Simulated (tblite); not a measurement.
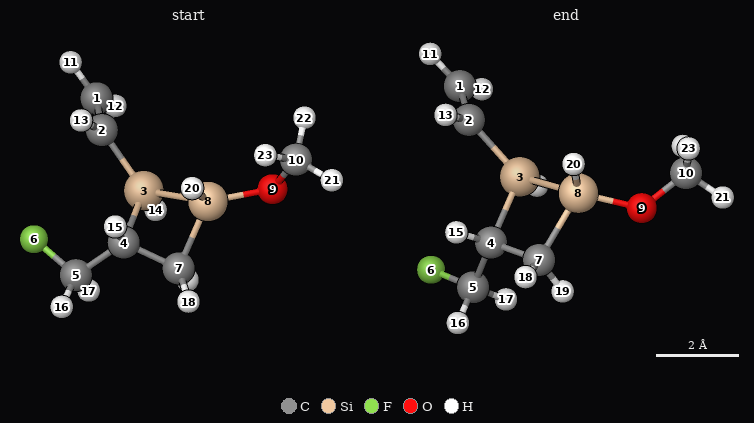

The structure of C₆H₁₃FOSi₂ before (left) and after (right) a relaxation, at one scale.

A ball-and-stick model, seen from a free direction.

Theory: GFN2-xTB geometry optimisation, gas phase in tblite. 

What changed between the two?

H18 moves most after the best rigid fit: 1.63 Å. By element the largest moves are H 1.63 Å, F 1.49 Å, C 1.01 Å, O 0.85 Å, Si 0.56 Å. Among the contacts that change: Si3–C7 2.341 → 2.703 Å, C4–Si8 2.330 → 2.660 Å, Si3–Si8 2.211 → 2.328 Å, Si3–C4 1.839 → 1.943 Å. Among the angles between lasting bonds that change: Si8–O9–C10 106.5° → 128.2°, C4–C7–Si8 86.6° → 100.0°, Si3–C4–C7 88.2° → 101.1°. Groups turn about O9–C10 by about 50°, Si8–O9 by about 45°, C7–Si8 by about 35°. After 107 geometry steps the energy has fallen by 49.2 kcal/mol.

The GFN2-xTB geometry optimisation behind this (23 atoms in its input) took 2.3 s of wall time on one thread of Arm Neoverse N1, with a peak memory of 0.18 GiB. The host was shared with other jobs.
